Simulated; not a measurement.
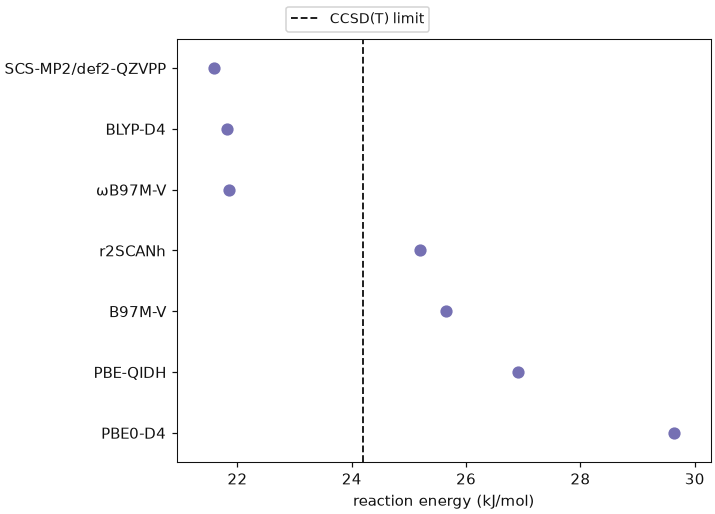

Electronic reaction energy of AlH₃S₃ ([SH][Al]([SH])[SH]) + NH₃ (N) → AlNH₄S₂ ([NH2][Al]([SH])[SH]) + H₂S (S) (SMILES in brackets) at several levels (functionals in def2-TZVPP unless a basis is named), isolated molecules at PBE0-D4 triple-zeta geometries, minima by their frequencies, no zero-point or thermal terms. The line is frozen-core CCSD(T) at the basis limit (MP2 extrapolated from triple and quadruple zeta, plus CCSD(T) less MP2 in a smaller set). PBE-QIDH holds a correlation term that converges slowly with the basis, so part of the distance to the limit is basis error. No dispersion term is added to r2SCANh and PBE-QIDH. The distance of SCS-MP2/def2-QZVPP to the limit includes basis error.

What range do the values span, the line included?

Answer. From 21.6 kJ/mol (SCS-MP2/def2-QZVPP) to 29.6 kJ/mol (PBE0-D4).

Give the values.

Answer.
```tsv
level	kJ/mol	less CCSD(T) limit
SCS-MP2/def2-QZVPP	21.6	−2.6
BLYP-D4	21.8	−2.4
ωB97M-V	21.8	−2.4
r2SCANh	25.2	1.0
B97M-V	25.7	1.5
PBE-QIDH	26.9	2.7
PBE0-D4	29.6	5.4
CCSD(T) limit	24.2	0.0
```
